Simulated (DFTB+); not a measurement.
# Run report: C₅H₁₅NSn, single-point calculation

- system: C₅H₁₅NSn (SnHMe2(NHiPr))
- method: GFN1-xTB, R-SCC, dispersion built in (DFTB+ 25.1)

The geometry comes from this level: GFN2-xTB.

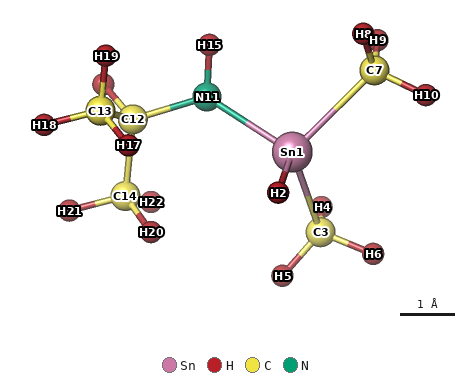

*The structure as given in the input (ball-and-stick view, seen at a tilt; atoms are numbered from 1 in the order of the input). Sticks mark near contacts.*

Bond lengths as drawn: C–C 1.52 to 1.53 Å, C–H 1.08 to 1.10 Å, C–N 1.45 Å, C–Sn 2.17 Å, H–N 1.01 Å, H–Sn 1.73 Å and N–Sn 2.05 Å.

The input (dftb_in.hsd)
```
Geometry = xyzFormat {
  <<< "geo.xyz"
}
Hamiltonian = xTB {
  Method = "GFN1-xTB"
  Filling = Fermi {
    Temperature [K] = 1000
  }
}
Options = {
  WriteResultsTag = Yes
}
ParserOptions = {
  ParserVersion = 14
}
```

File geo.xyz
```
22

Sn     0.540210     1.226930     0.050640
H      0.749650     1.391040     1.758760
C      2.425950     0.662990    -0.868180
H      2.242910     0.423430    -1.909780
H      2.865160    -0.200510    -0.383330
H      3.129150     1.485580    -0.816270
C     -0.239480     3.075520    -0.785670
H     -1.119260     3.416030    -0.252260
H     -0.501610     2.916010    -1.825590
H      0.513980     3.851630    -0.732820
N     -0.834020    -0.172970    -0.546210
C     -1.032410    -1.471670     0.062530
C     -1.742600    -1.394020     1.413030
C      0.294350    -2.198820     0.197140
H     -1.742240     0.259820    -0.665590
H     -1.669890    -2.041170    -0.630590
H     -1.122030    -0.845740     2.119690
H     -1.928850    -2.389710     1.807090
H     -2.693620    -0.875030     1.311960
H      0.918320    -1.694020     0.932980
H      0.135610    -3.223690     0.520330
H      0.810720    -2.201610    -0.757850
```

Hardware: 1 thread of AMD EPYC (Zen 3), 192 GiB of memory available, shared host.

Launched with:
```bash
dftb+ > dftb.out
```

Output
```
|  DFTB+ development version (commit: a23bfb2)

Reading input file 'dftb_in.hsd'
Parser version: 14

--------------------------------------------------------------------------------

Processed input in HSD format written to 'dftb_pin.hsd'

Starting initialization...
--------------------------------------------------------------------------------
OpenMP threads:              1
Chosen random seed:          1182979245
Current stacksize:           unlimited
Mode:                        Static calculation
Self consistent charges:     Yes
SCC-tolerance:                 0.100000E-04
Max. scc iterations:                    100
Shell resolved Hubbard:      Yes
Spin polarisation:           No
Nr. of up electrons:            22.000000
Nr. of down electrons:          22.000000
Periodic boundaries:         No
Electronic solver:           Relatively robust
Mixer:                       Broyden mixer
Mixing parameter:                  0.200000
Nr. of chrg. vec. in memory:            100
Max. SCC-cycles:                        100
tblite library version:      0.3.0
-> parametrization:          GFN1-xTB
-> repulsion:                Yes
-> dispersion:               Yes
-> halogen bonding:          Yes
-> electrostatics:           Yes
   -> isotropic:             Yes
   -> anisotropic:           No
   -> third-order:           Yes
Electronic temperature:              0.316682E-02 H      0.861734E-01 eV
Initial charges:             Set automatically (system chrg:   0.000E+00)
Included shells:            Sn:  s, p, d
                             H:  s, s2
                             C:  s, p
                             N:  s, p
Extra options:
                             Mulliken analysis

--------------------------------------------------------------------------------

***  Geometry step: 0

 iSCC Total electronic   Diff electronic      SCC error
    1   -0.24541783E+02    0.00000000E+00    0.14416588E+01
    2   -0.24593942E+02   -0.24541783E+02    0.92183869E+00
    3   -0.24580350E+02   -0.52158915E-01    0.39185638E+00
    4   -0.24597679E+02    0.13592165E-01    0.29883847E+00
    5   -0.24611552E+02   -0.17329229E-01    0.43740227E-01
    6   -0.24612278E+02   -0.13872900E-01    0.94221489E-02
    7   -0.24612241E+02   -0.72611164E-03    0.16833336E-01
    8   -0.24612290E+02    0.37515690E-04    0.18462398E-02
    9   -0.24612291E+02   -0.49576392E-04    0.10132233E-02
   10   -0.24612291E+02   -0.26447379E-06    0.41986077E-03
   11   -0.24612291E+02   -0.14984246E-06    0.24689454E-04
   12   -0.24612291E+02   -0.17780447E-07    0.81793981E-05

Total Energy:                      -24.3304433058 H         -662.0650 eV
Extrapolated to 0K:                -24.3304433058 H         -662.0650 eV
Total Mermin free energy:          -24.3304433058 H         -662.0650 eV
Force related energy:              -24.3304433058 H         -662.0650 eV

--------------------------------------------------------------------------------
--------------------------------------------------------------------------------
SCC                                    +       0.02 ( 75.1%)       0.03 ( 82.9%)
--------------------------------------------------------------------------------
Missing                                +       0.01 ( 24.9%)       0.01 ( 17.1%)
Total                                  =       0.03 (100.0%)       0.04 (100.0%)
--------------------------------------------------------------------------------
```

File band.out
```
 KPT            1  SPIN            1  KWEIGHT    1.0000000000000000
     1    -25.4866  2.00000
     2    -19.6179  2.00000
     3    -17.5140  2.00000
     4    -16.9987  2.00000
     5    -16.8157  2.00000
     6    -16.6107  2.00000
     7    -15.9423  2.00000
     8    -15.0646  2.00000
     9    -14.5415  2.00000
    10    -14.2549  2.00000
    11    -14.0101  2.00000
    12    -14.0009  2.00000
    13    -13.9032  2.00000
    14    -13.8676  2.00000
    15    -13.6899  2.00000
    16    -13.2921  2.00000
    17    -13.0799  2.00000
    18    -12.8636  2.00000
    19    -12.4799  2.00000
    20    -11.9662  2.00000
    21    -11.7591  2.00000
    22    -10.4390  2.00000
    23     -6.0448  0.00000
    24     -4.8109  0.00000
    25     -4.6242  0.00000
    26     -3.5637  0.00000
    27     -3.1682  0.00000
    28     -3.0591  0.00000
    29     -2.7428  0.00000
    30     -2.5007  0.00000
    31     -2.4049  0.00000
    32     -2.1178  0.00000
    33     -1.9546  0.00000
    34     -1.6976  0.00000
    35     -1.5187  0.00000
    36     -1.1088  0.00000
    37     -0.9833  0.00000
    38     -0.8436  0.00000
    39     -0.6874  0.00000
    40     -0.6225  0.00000
    41     -0.3768  0.00000
    42      0.6932  0.00000
    43      1.0071  0.00000
    44      3.0475  0.00000
    45      3.3399  0.00000
    46      3.7716  0.00000
    47      7.0220  0.00000
    48      7.4377  0.00000
    49      7.4872  0.00000
    50      7.5778  0.00000
    51      7.9598  0.00000
    52      8.0291  0.00000
    53      8.1631  0.00000
    54      8.6755  0.00000
    55      9.9500  0.00000
    56     11.0556  0.00000
    57     12.0947  0.00000
    58     12.6014  0.00000
    59     12.7415  0.00000
    60     13.3694  0.00000
    61     18.6851  0.00000
    62     21.0132  0.00000
    63     28.7947  0.00000
```

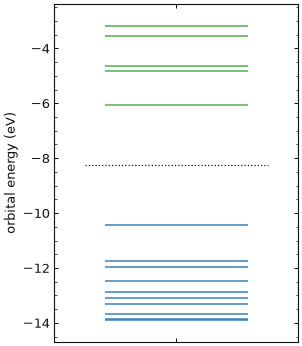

*Orbital energies near the frontier; the dotted line parts filled from empty levels, and levels within 0.02 eV of each other stand side by side.*

Highest filled −10.44 eV, lowest empty −6.04 eV, 4.40 eV apart.

Results in brief

- outcome: converged
- Mermin free energy: −24.330443 hartree
- basis functions: 63
- HOMO: −10.44 eV
- LUMO: −6.04 eV
- dipole moment: 0.84 D
- peak memory: 0.073 GiB

Remarks

Settings chosen away from the usual ones: electronic_temperature.

The DFTB+ run behind this (22 atoms in its input) needed 0.1 s on one thread of AMD EPYC 7R43 (Zen 3). The machine was shared, so the time is rough.
